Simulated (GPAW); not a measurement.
## Quasiparticle gap of GaP (honeycomb monolayer) in GPAW

How does a plane-wave GW calculation on GaP (honeycomb monolayer) run from the first input to the gap?

Calculated with GPAW 26.7.0; LDA and many-body steps on it, plane waves.

## Step 1: The structure

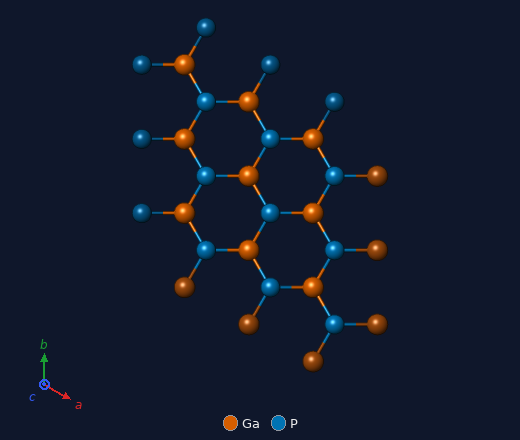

The starting structure, seen from above (gallium orange, phosphorus blue). 3×3×1 cells are drawn. Some periodic images of atoms are drawn too.

The cell holds 2 atoms: 1 Ga and 1 P. Cell: a = 3.676 Å, b = 3.676 Å, c = 11.400 Å, α = 90.0°, β = 90.0°, γ = 120.0°. Vacuum lies along c.

The start is a generated structure, not a measured one.

## Step 2: Relaxation

This step: GPAW 26.7.0; DFT, LDA, plane waves, PAW.

A relaxation at this level of theory: leftover forces would pass straight into the levels.

run.py

```python
import json
import numpy as np
from gpaw.mpi import world
from ase import Atoms
from ase.constraints import FixSymmetry
from ase.filters import FrechetCellFilter
from ase.optimize import BFGS
from gpaw import GPAW, PW, FermiDirac

atoms = Atoms(['Ga', 'P'],
    cell=[[3.6762470432, 0.0000000000, 0.0000000000],
      [-1.8381235216, 3.1837233300, 0.0000000000],
      [0.0000000000, 0.0000000000, 11.4000000000]],
    scaled_positions=[[0.3333333333, 0.6666666667, 0.4824561404],
      [0.6666666667, 0.3333333333, 0.5175438596]],
    pbc=(True, True, False))
atoms.set_constraint(FixSymmetry(atoms))
atoms.calc = GPAW(mode=PW(550),
    xc='LDA',
    kpts={'size': (9, 9, 1), 'gamma': True},
    occupations=FermiDirac(0.02),
    convergence={'density': 1e-5},
    txt='relax.txt')
steps = []
opt = BFGS(FrechetCellFilter(atoms, mask=[1, 1, 0, 0, 0, 1]), logfile='bfgs.log')
opt.attach(lambda: steps.append([atoms.get_potential_energy(), atoms.cell[:], atoms.positions.copy(), atoms.get_forces()]))
converged = opt.run(fmax=0.03, steps=50)
res = {'converged': bool(converged), 'steps': steps, 'cell': atoms.cell[:], 'frac': atoms.get_scaled_positions()}

if world.rank == 0:
    with open('result.json', 'w') as f:
        json.dump(res, f, default=lambda x: x.tolist())
```

Started as:

```
mpirun -n 4 gpaw python run.py
```

Numbers of over 12 decimals in the logs are rounded to 6 here.

The log of the run:

```text
Step     Time          Energy          fmax
BFGS:    0        -8.962690        2.516895
BFGS:    1        -9.109711        1.441566
BFGS:    2        -9.189964        0.216579
BFGS:    3        -9.192010        0.027866
```

It took 12 s on 4 MPI ranks of Arm Neoverse V2, shared host; peak memory 0.81 GiB; 45 s of CPU time.

Relaxation path:

```tsv
step	energy less that of the first step (eV)	largest force (eV/Å)
1	0.0000	0.5005
2	-0.1470	0.2632
3	-0.2273	0.0117
4	-0.2293	0.0235
```

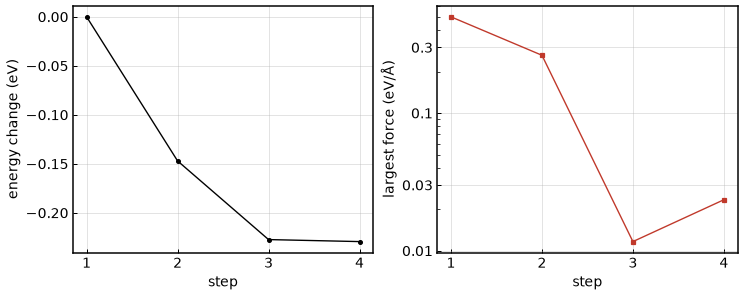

Energy and largest force along the relaxation.

The atoms that moved most (Å):

```tsv
atom	dx	dy	dz	length
Ga1	0.000	0.000	-0.017	0.017
P2	0.000	0.000	0.017	0.017
```

Final coordinates:

```cif
data_structure
_symmetry_space_group_name_H-M 'P 1'
_symmetry_Int_Tables_number 1
_cell_length_a 3.8499
_cell_length_b 3.8499
_cell_length_c 11.4000
_cell_angle_alpha 90.000
_cell_angle_beta 90.000
_cell_angle_gamma 120.000
_cell_volume 146.33
loop_
_atom_site_label
_atom_site_type_symbol
_atom_site_fract_x
_atom_site_fract_y
_atom_site_fract_z
_atom_site_occupancy
Ga1 Ga 0.33333 0.66667 0.48097 1
P2 P 0.66667 0.33333 0.51903 1
```

## Step 3: Ground state

The ground-state density comes first.

run.py

```python
import json
import numpy as np
from gpaw.mpi import world
from ase import Atoms
from gpaw import GPAW, PW, FermiDirac

atoms = Atoms(['Ga', 'P'],
    cell=[[3.8499347005, 0.0000000000, 0.0000000000],
      [-1.9249673503, 3.3341412536, 0.0000000000],
      [0.0000000000, 0.0000000000, 11.4000000000]],
    scaled_positions=[[0.3333333333, 0.6666666667, 0.4809673606],
      [0.6666666667, 0.3333333333, 0.5190327499]],
    pbc=(True, True, False))
calc = GPAW(mode=PW(450),
    xc='LDA',
    kpts={'size': (9, 9, 1), 'gamma': True},
    occupations=FermiDirac(0.001),
    nbands=-7,
    convergence={'density': 1e-6, 'bands': -3},
    maxiter=100,
    txt='gs.txt')
atoms.calc = calc
res = {'energy': atoms.get_potential_energy()}
kpts = calc.get_ibz_k_points()
res['kpts'] = kpts
res['eigenvalues'] = [calc.get_eigenvalues(kpt=k) for k in range(len(kpts))]
res['n_electrons'] = calc.get_number_of_electrons()
calc.write('gs.gpw')

if world.rank == 0:
    with open('result.json', 'w') as f:
        json.dump(res, f, default=lambda x: x.tolist())
```

Started as:

```
mpirun -n 4 gpaw python run.py
```

The log of the run:

```text
__  _  _
 | _ |_)|_||  |
 |__||  | ||/\| - 26.7.0

Input parameters:
  mode=PW(ecut=450.000000),
  convergence={'density': 1e-06, 'bands': -3},
  kpts=MonkhorstPack(size=(9, 9, 1), gamma=True),
  maxiter=100,
  nbands=-7,
  occupations=Occupations(name='fermi-dirac', width=0.001, fixmagmom=False),
  xc=XC(name='LDA')
  [... matrices ...]
Diagonalizing LCAO Hamiltonian
Converting LCAO to pw mode

        Ga  P

Atoms  # Å, Bohr magnetons
|   | symbol |         x |        y |        z |    initial magnetic moments |
| 0 |     Ga | -0.000000 | 2.222761 | 5.483028 | ( 0.0000,  0.0000,  0.0000) |
| 1 |      P |  1.924967 | 1.111380 | 5.916973 | ( 0.0000,  0.0000,  0.0000) |

Unit cell  # Å
| periodic |         x |        y |         z |   lengths |     angles |
|      yes |  3.849935 | 0.000000 |  0.000000 |  3.849935 |  90.000000 |
|      yes | -1.924967 | 3.334141 |  0.000000 |  3.849935 |  90.000000 |
|       no |  0.000000 | 0.000000 | 11.400000 | 11.400000 | 120.000000 |

Number of symmetries: 6
Symmetry operations  # r_c * U_cc + t_c -> r_c
|   | kind |            matrix            |
| 0 |  σ   |  1, 1, 0,  0,-1, 0,  0, 0, 1 |
| 1 |  E   |  1, 0, 0,  0, 1, 0,  0, 0, 1 |
| 2 |  C3  |  0, 1, 0, -1,-1, 0,  0, 0, 1 |
| 3 |  σ   |  0,-1, 0, -1, 0, 0,  0, 0, 1 |
| 4 |  σ   | -1, 0, 0,  1, 1, 0,  0, 0, 1 |
| 5 |  C3  | -1,-1, 0,  1, 0, 0,  0, 0, 1 |

BZ-sampling:
  Number of BZ points: 81
  Number of IBZ points: 12

  Monkhorst-Pack size: [9, 9, 1]
  Monkhorst-Pack shift: [0, 0, 0]

K-points  # in reciprocal-cell coordinates
|     |                                coordinates |     weight |
|   0 | (  0.00000000,   0.00000000,   0.00000000) | 0.01234568 |
|   1 | (  0.11111111,   0.00000000,   0.00000000) | 0.07407407 |
|   2 | (  0.22222222,  -0.11111111,   0.00000000) | 0.07407407 |
|   3 | (  0.22222222,   0.00000000,   0.00000000) | 0.07407407 |
|   4 | (  0.33333333,  -0.11111111,   0.00000000) | 0.14814815 |
|   5 | (  0.33333333,   0.00000000,   0.00000000) | 0.07407407 |
|   6 | (  0.33333333,   0.33333333,   0.00000000) | 0.02469136 |
|   7 | (  0.44444444,  -0.22222222,   0.00000000) | 0.07407407 |
|   8 | (  0.44444444,  -0.11111111,   0.00000000) | 0.14814815 |
|   9 | (  0.44444444,   0.00000000,   0.00000000) | 0.07407407 |
| ... |                                            |            |
|  11 | (  0.44444444,   0.44444444,   0.00000000) | 0.07407407 |

Plane wave coefficients: 3193
Cutoff: 450.000000 eV

Spin-components: 1 (collinear spins)
Bands:           11
Projectors:      10
Spin-degeneracy: 2
Datatype:        complex128

  Storage: CPU
  Wave functions: 6_697_152 bytes (1_674_288 per core)
  Projectors: 12_785_472 bytes (3_196_368 per core)
  [... matrices ...]
Parallelization:
  kpt:    4
  domain: 1
  band:   1

Density:
  Valence electrons: 8.0
  Components: 1
  Grid points: [20 20 56]
  Charge: 0.0  # |e|

Potential:
  Grid points: [20 20 56]

species:
  Ga:
    name:    Gallium
    Z:       31.0
    valence: 3
    core:    28
    charge:  0.0  # [|e|]
    compensation charges:
      type: gauss
      rc: 0.37  # [Å]
      lmax: 2
    cutoffs:
      filter: 2.06  # [Å]
      core: 4.17  # [Å]
    projectors
    | kind |    occ | energy [eV] | rcut [Å] |
    |   4s |  2.000 |      -9.167 |    1.164 |
    |   4p |  1.000 |      -2.734 |    1.164 |
    |    s |        |      18.045 |    1.164 |
    |    p |        |      24.478 |    1.164 |
    |    d |        |       0.000 |    1.164 |

    Using partial waves for Ga as LCAO basis

  P:
    name:    Phosphorus
    Z:       15.0
    valence: 5
    core:    10
    charge:  0.0  # [|e|]
    compensation charges:
      type: gauss
      rc: 0.30  # [Å]
      lmax: 2
    cutoffs:
      filter: 1.69  # [Å]
      core: 1.81  # [Å]
    projectors
    | kind |    occ | energy [eV] | rcut [Å] |
    |   3s |  2.000 |     -14.015 |    0.953 |
    |   3p |  3.000 |      -5.596 |    0.953 |
    |    s |        |      13.197 |    0.953 |
    |    p |        |      21.615 |    0.953 |
    |    d |        |       0.000 |    0.953 |

    Using partial waves for P as LCAO basis

Reference energy: -62080.661910  # eV

eigensolver:
  PPCG
  Converge bands: -3
  niter=2

density mixing:
  MSR1-Mixer
  Pratt-step length: 0.05
  Maximum mixing coefficient: 0.75
  Old densities: 10
  SVD Regularization: 0.005
  Good broyden scale: 1.0
  Trust region scale: 1.0
  Backstep threshold: 4.0
  History deletion threshold: 6.0
  Fourier metric: weight=20.0, sigma=0.015

occupation numbers:
  Fermi-Dirac:
    width: 0.0010  # eV

poisson solver:
  ecut: 3600.000000  # eV

xc functional:
  name: None

Initialization done in: 0.589 s

convergence criteria:
- Maximum integral of absolute [dens]ity change: 1e-06 electrons / valence electron
- Maximum [total energy] change in last 3 cyles: 0.0005 eV / valence electron
- Maximum integral of absolute [eigenst]ate change: 4e-08 eV^2 / valence electron
maximum number of iterations: 100

SCF iterations
|iter     |     time |      energy | eigst |  dens |
|iter:   1|  |   -9.539703 | +1.09 |       |
|iter:   2|  |   -9.476554 | +0.03 | -0.79 |
|iter:   3|  |   -9.203744 | -0.76 | -0.83 |
|iter:   4|  |   -9.192951 | -1.69 | -1.37 |
|iter:   5|  |   -9.191931 | -2.73 | -1.86 |
|iter:   6|  |   -9.191519c| -3.53 | -2.10 |
|iter:   7|  |   -9.191528c| -4.67 | -2.82 |
|iter:   8|  |   -9.191529c| -5.67 | -3.55 |
|iter:   9|  |   -9.191529c| -6.57 | -4.33 |
|iter:  10|  |   -9.191529c| -7.20 | -4.86 |
|iter:  11|  |   -9.191529c| -7.64c| -5.53 |
|iter:  12|  |   -9.191529c| -8.09c| -6.20c|

Converged in 12 steps
SCF loop duration: 1.594 s (0.133 s/step)
Energy contributions relative to reference atoms: (reference = -62080.661910)
  [... matrices ...]
Energy contributions:
  Kinetic:          23.371705
  Coulomb:         -21.107259
  Zero:              0.019062
  External:          0.000000
  Xc:              -11.475037
  Entropy:          -0.000000
  Spinorbit:         0.000000
  ----------------------------
  Free energy:      -9.191529
  Extrapolated:     -9.191529

dipole moment: (-0.409680, 0.236497, -0.079106)  # |e|*Ang

Fermi level: -2.588
Eigenvalues  # (at kpt = [0.000, 0.000, 0.000])
| band index |      eig [eV] | occ [0-2] |
|          0 |       -14.024 |     2.000 |
|          1 |        -5.225 |     2.000 |
|          2 |        -3.213 |     2.000 |
|          3 |        -3.213 |     2.000 |
|          4 |        -0.970 |     0.000 |
|          5 |         0.946 |     0.000 |
|          6 |         2.088 |     0.000 |
|          7 |         2.088 |     0.000 |
|          8 |         2.859 |     0.000 |
|          9 |         3.369 |     0.000 |
|         10 |         5.205 |     0.000 |

Gap: 1.854 eV
Transition (v -> c):
  (s=0, k=6, n=3, [0.33, 0.33, 0.00]) -> (s=0, k=0, n=4, [0.00, 0.00, 0.00])
Direct/indirect transitions are different
Direct gap: 2.093 eV
Transition at: (s=0, k=6, n=3, [0.33, 0.33, 0.00])
vacuum-level: 2.733  # V
# Writing to gs.gpw (mode='')
  [... matrices ...]
```

Run time: 3.9 s. Hardware: 4 MPI ranks; peak memory 0.59 GiB; 15 s of CPU time.

Numbers from this step:

```yaml
total_energy: -9.192 eV
gap: 1.854 eV
k_of_the_valence_top: 0.3333, 0.3333, 0
k_of_the_conduction_bottom: 0, 0, 0
least_direct_gap: 2.093 eV
```

The gap is indirect, with the least direct gap 0.24 eV higher.

## Step 4: Bands along the symmetry lines

Levels along a band path, at the cheap level, show where the edges lie and whether the meshes to come will hold them.

run.py

```python
import json
import numpy as np
from gpaw.mpi import world
from gpaw import GPAW

path = [[0.000000, 0.000000, 0.000000],
    [0.062500, 0.000000, 0.000000],
    [0.125000, 0.000000, 0.000000],
    [0.187500, 0.000000, 0.000000],
    [0.250000, 0.000000, 0.000000],
    [0.312500, 0.000000, 0.000000],
    [0.375000, 0.000000, 0.000000],
    [0.437500, 0.000000, 0.000000],
    [0.500000, 0.000000, 0.000000],
    [0.479167, 0.041667, 0.000000],
    [0.458333, 0.083333, 0.000000],
    [0.437500, 0.125000, 0.000000],
    [0.416667, 0.166667, 0.000000],
    [0.395833, 0.208333, 0.000000],
    [0.375000, 0.250000, 0.000000],
    [0.354167, 0.291667, 0.000000],
    [0.333333, 0.333333, 0.000000],
    [0.291667, 0.291667, 0.000000],
    [0.250000, 0.250000, 0.000000],
    [0.208333, 0.208333, 0.000000],
    [0.166667, 0.166667, 0.000000],
    [0.125000, 0.125000, 0.000000],
    [0.083333, 0.083333, 0.000000],
    [0.041667, 0.041667, 0.000000],
    [0.000000, 0.000000, 0.000000]]
calc = GPAW('gs.gpw').fixed_density(kpts=path,
    symmetry='off',
    nbands=14,
    convergence={'bands': 10},
    txt='bands.txt')
res = {}
kpts = calc.get_ibz_k_points()
res['kpts'] = kpts
res['eigenvalues'] = [calc.get_eigenvalues(kpt=k) for k in range(len(kpts))]
res['n_electrons'] = calc.get_number_of_electrons()

if world.rank == 0:
    with open('result.json', 'w') as f:
        json.dump(res, f, default=lambda x: x.tolist())
```

Started as:

```
mpirun -n 4 gpaw python run.py
```

The log of the run:

```text
Diagonalizing LCAO Hamiltonian
Converting LCAO to pw mode
convergence criteria:
- Maximum integral of absolute [eigenst]ate change: 4e-08 eV^2 / valence electron
maximum number of iterations: 100

SCF iterations
|iter     |     time |      energy | eigst |  dens |
|iter:   1|  |             | +1.70 |       |
|iter:   2|  |             | +0.62 |       |
|iter:   3|  |             | -0.49 |       |
[...]
|iter:   9|  |             | -5.95 |       |
|iter:  10|  |             | -6.65 |       |
|iter:  11|  |             | -7.44c|       |
SCF steps: 11
  __  _  _
 | _ |_)|_||  |
 |__||  | ||/\| - 26.7.0

Input parameters:
  mode=PW(ecut=450.000000),
  convergence={'bands': 10},
  gpts=array([20, 20, 56]),
  kpts=KPoints(kpts=array([[0.      , 0.      , 0.      ],
         [0.0625  , 0.      , 0.      ],
         [0.125   , 0.      , 0.      ],
         [0.1875  , 0.      , 0.      ],
[...]
[0.479167, 0.041667, 0.      ],
         [0.458333, 0.083333, 0.      ],
[...]
[0.416667, 0.166667, 0.      ],
[...]
[0.25    , 0.25    , 0.      ],
[...]
[0.125   , 0.125   , 0.      ],
         [0.083333, 0.083333, 0.      ],
         [0.041667, 0.041667, 0.      ],
         [0.      , 0.      , 0.      ]])),
  maxiter=100,
  nbands=14,
  occupations=Occupations(name='fermi-dirac', width=0.001, fixmagmom=False),
  parallel={},
  symmetry=Symmetry(point_group=False, time_reversal=False),
  xc=XC(name='LDA')
  [... matrices ...]
timing:  # [seconds]
  Total: 0.027  # ━━━━━━━━━━━━━━━━━━━━━━━━━━━━━━━━━━━━━━━━━━━━━━━━━━━━━━━━━━━
```

Run time: 4.9 s. Hardware: 4 MPI ranks; peak memory 0.71 GiB.

Numbers from this step:

```yaml
gap: 1.854 eV
k_of_the_valence_top: 0.3333, 0.3333, 0
k_of_the_conduction_bottom: 0, 0, 0
least_direct_gap: 2.093 eV
```

The gap is 1.854 eV, as in the run before at this level.

Electronic bands along the path, in eV, zero at the top of the highest filled band; v1 is the highest filled band, c1 the lowest empty one:

```tsv
point	v4	v3	v2	v1	c1	c2	c3	c4
Γ	-11.20	-2.40	-0.39	-0.39	1.85	3.77	4.91	4.91
M	-9.44	-6.25	-1.88	-0.46	1.99	2.63	6.80	7.46
K	-9.08	-6.25	-3.67	0.00	2.09	5.60	6.41	7.65
Γ	-11.20	-2.40	-0.39	-0.39	1.85	3.77	4.91	4.91
```

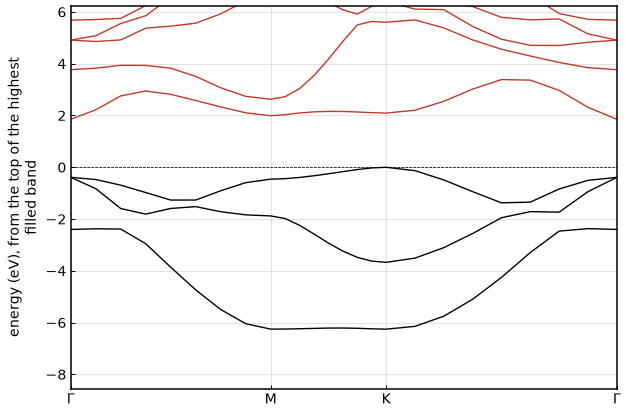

Electronic bands along the path; lines of filled and empty bands in two colours.

## Step 5: Empty states on the mesh, 9×9×1 mesh, 342 bands

The sums over transitions need many empty states on a uniform mesh; this step solves for them.

run.py

```python
import json
import numpy as np
from gpaw.mpi import world
from gpaw import GPAW

calc = GPAW('gs.gpw').fixed_density(kpts={'size': (9, 9, 1), 'gamma': True},
    parallel={'domain': 1, 'band': 1},
    txt='nscf.txt')
calc.diagonalize_full_hamiltonian(nbands=342)
calc.write('full.gpw', mode='all')
res = {}
kpts = calc.get_ibz_k_points()
res['kpts'] = kpts
res['eigenvalues'] = [calc.get_eigenvalues(kpt=k) for k in range(len(kpts))]
res['n_electrons'] = calc.get_number_of_electrons()

if world.rank == 0:
    with open('result.json', 'w') as f:
        json.dump(res, f, default=lambda x: x.tolist())
```

Started as:

```
mpirun -n 4 gpaw python run.py
```

The log of the run:

```text
Diagonalizing LCAO Hamiltonian
Converting LCAO to pw mode
convergence criteria:
- Maximum integral of absolute [eigenst]ate change: 4e-08 eV^2 / valence electron
maximum number of iterations: 100

SCF iterations
|iter     |     time |      energy | eigst |  dens |
|iter:   1|  |             | +1.08 |       |
|iter:   2|  |             | +0.10 |       |
|iter:   3|  |             | -0.89 |       |
[...]
|iter:   9|  |             | -6.49 |       |
|iter:  10|  |             | -7.25 |       |
|iter:  11|  |             | -7.68c|       |
SCF steps: 11
  __  _  _
 | _ |_)|_||  |
 |__||  | ||/\| - 26.7.0

Input parameters:
  mode=PW(ecut=450.000000),
  convergence={'density': 1e-06, 'bands': -3},
  gpts=array([20, 20, 56]),
  kpts=MonkhorstPack(size=(9, 9, 1), gamma=True),
  maxiter=100,
  nbands=11,
  occupations=Occupations(name='fermi-dirac', width=0.001, fixmagmom=False),
  parallel={'domain': 1, 'band': 1},
  xc=XC(name='LDA')
Matrix size: 3193x3193
# Writing to full.gpw (mode='all')
  [... matrices ...]

timing:  # [seconds]
  Total: 74.041  # ━━━━━━━━━━━━━━━━━━━━━━━━━━━━━━━━━━━━━━━━━━━━━━━━━━━━━━━━━━
```

Elapsed: 77 s, on 4 MPI ranks; peak memory 3.9 GiB.

Numbers from this step:

| Item | Value |
| --- | --- |
| gap | 1.854 eV |
| k of the valence top | 0.3333, 0.3333, 0 |
| k of the conduction bottom | 0, 0, 0 |
| least direct gap | 2.093 eV |
| k points computed | 12 |
| lowest point of the top converged band, above the valence top | 100.3010 eV |

On this mesh the gap is 1.854 eV.

[end of part 1 of 2]

[Paths, hosts, dates, memory and timing lines, banners, echoed tables and standing remarks are left out of the program output.]

[Logs are printed without paths, hosts, clocks, repeated set-up lines and the standing remarks that a program may print on its own settings, such as how far it seeks lower states.]

[Runs of the session that timed out or met a known fault of the program may be left out.]

[Hosts, paths, dates, database ids (printed as entryN), source tags and the programs' standing remarks are cut or masked in the printed files.]
